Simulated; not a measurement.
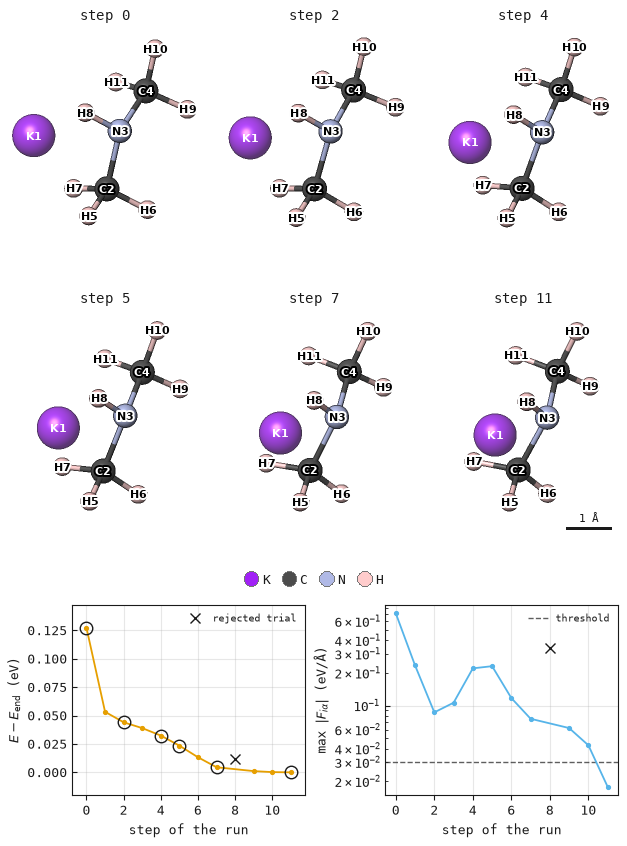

Frames of a relaxation of C₂H₇KN (charge +1) (coarse preliminary run), marked on the history of the run. Style: ball-and-stick. Shown from a free direction.

All numbers below come from RKS PBE-D4/def2-SVP.

Input file:
```yaml
crystal:
  periodic: [false, false, false]
  atoms:
    - {symbol: K, position_ang: [-0.136200, 0.324700, -3.583800]}
    - {symbol: C, position_ang: [-0.260700, 1.144400, 0.440900]}
    - {symbol: N, position_ang: [0.434400, -0.018400, 0.856700]}
    - {symbol: C, position_ang: [0.048800, -1.238900, 0.241000]}
    - {symbol: H, position_ang: [0.089200, 2.006400, 1.002700]}
    - {symbol: H, position_ang: [-1.327600, 1.017300, 0.621000]}
    - {symbol: H, position_ang: [-0.115800, 1.362300, -0.658400]}
    - {symbol: H, position_ang: [1.440300, 0.109900, 0.872100]}
    - {symbol: H, position_ang: [-1.010900, -1.420000, 0.420500]}
    - {symbol: H, position_ang: [0.620000, -2.061900, 0.661500]}
    - {symbol: H, position_ang: [0.218500, -1.225800, -0.874300]}
basis:
  gaussian: {orbitals: def2-SVP}
total_charge: 1
hamiltonian: {xc: pbe, dispersion: d4}
relax: {f_tol: 0.03, max_steps: 250}
```

Run as
```bash
dft run in.yaml --threads 4 --pin off --events-out ev --progress --plain --max-ram 9574MiB
```

Question: What happens along the run?

Answer: Over 10 accepted moves (11 points after the start) the energy falls by 0.127 eV. Largest force component: 0.71 eV/Å at the start, 0.018 eV/Å at the end. The line search rejected the trial step at point 8 of the run, counted from 0. The atom that moves furthest after the best rigid fit is K1 (1.04 Å). Largest moves by element: K 1.04 Å, H 0.64 Å, N 0.23 Å, C 0.16 Å. Some distances before and after: K1–H9 4.455 → 3.385 Å, K1–H6 4.425 → 3.385 Å, K1–H7 3.104 → 3.204 Å, K1–H11 3.142 → 3.204 Å. Bond angles that change, for instance: H5–C2–H6 108.8° → 106.1°, N3–C2–H7 112.4° → 114.6°. Cost: 16 s on 4 threads of Arm Neoverse V1, with other jobs on the host. From step 0 to 2: K1 moves most (0.18 Å), energy −0.083 eV. From step 2 to 4: K1 moves most (0.29 Å), energy −0.012 eV. From step 4 to 5: K1 moves most (0.15 Å), energy −0.009 eV. From step 5 to 7: K1 moves most (0.32 Å), energy −0.019 eV. From step 7 to 11: K1 moves most (0.14 Å), energy −0.004 eV.

Limits of the set-up: the start holds two separate molecules, 3.1 Å apart at their closest, whose relative position is a soft coordinate.
